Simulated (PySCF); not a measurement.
C$_{4}$H$_{7}$NO$_{2}$Si (SMILES N#C/C=C\CO[SiH2]O)

The calculation's input:

```
{"job": {"kind": "nmr", "xc": "PBE0", "basis": "pcSseg-1", "pop": false}, "charge": 0, "multiplicity": 1}
N     -3.167200     2.043900    -0.670700
C     -2.772500     1.040100    -0.280700
C     -2.305300    -0.192600     0.215900
C     -1.128100    -0.714000    -0.126500
C     -0.164200    -0.084300    -1.079400
O      1.159600    -0.375000    -0.761000
Si     2.005500     0.153700     0.530900
O      3.456500    -0.534900     0.366500
H     -2.976800    -0.697900     0.897000
H     -0.805100    -1.658200     0.287600
H     -0.324800     1.000400    -1.120400
H     -0.343300    -0.492600    -2.084900
H      1.481700    -0.354400     1.792800
H      2.079400     1.613700     0.499400
H      3.800200    -0.739900    -0.499700
```

Launched as:

```sh
OMP_NUM_THREADS=1 python probes_run.py task.json out
```

Geometry: GFN2-xTB, NEB image 0 of 0 to 8.

Computed with PBE0/pcSseg-1, SCF density, gas phase, non-relativistic (PySCF).

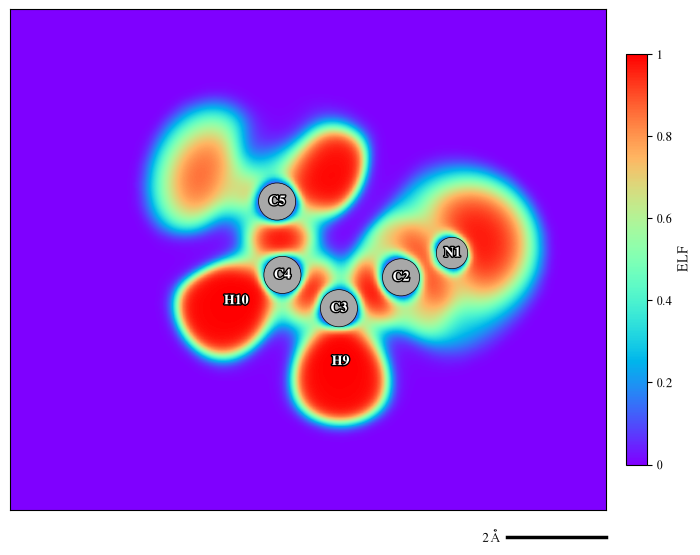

Figure 1. Electron localisation function on the plane of atoms C3, C4 and C5. Grey discs cover the atomic cores.

What does the map show?

Answer.
- Atoms in the plane: N, C and H.
- C–N (1.15 Å): the ELF peaks at about 0.85 between the atoms; a multiple bond.
- C–C (1.33 Å): the ELF peaks at about 0.95 between the atoms; a short, multiple covalent bond.
- C–C (1.41 Å): the ELF peaks at about 0.95 between the atoms (a covalent bond).
- C–C (1.49 Å): the ELF peaks at about 0.95 between the atoms: a covalent bond.
- The ELF also peaks beside N1 and O6, away from the bonds: lone-pair regions.

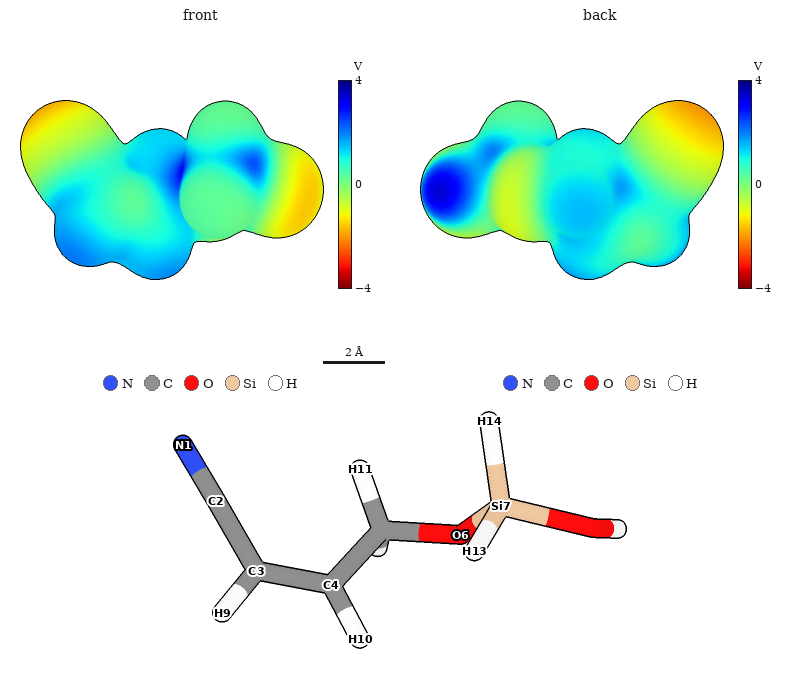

Figure 2. The electrostatic potential painted on the density surface at 0.004 e/bohr³, seen from the front and from behind; the colour scale runs from red (negative) to blue (positive). The bare structure is drawn below in the same view.

Describe the electrostatic potential map.

Answer. The most negative region (about −1.9 V) lies over N1, the most positive (about +3.2 V) over H15. N1 is a likely acceptor of a hydrogen bond.

What dipole moment does the calculation give?

Answer. Its dipole moment is 2.93 D.

Cost: the PBE0/pcSseg-1 NMR shielding run behind this (15 atoms in its input) took 29 s (wall time) on one thread of Arm Neoverse V1, with a peak memory of 0.81 GiB. The host was shared with other jobs.
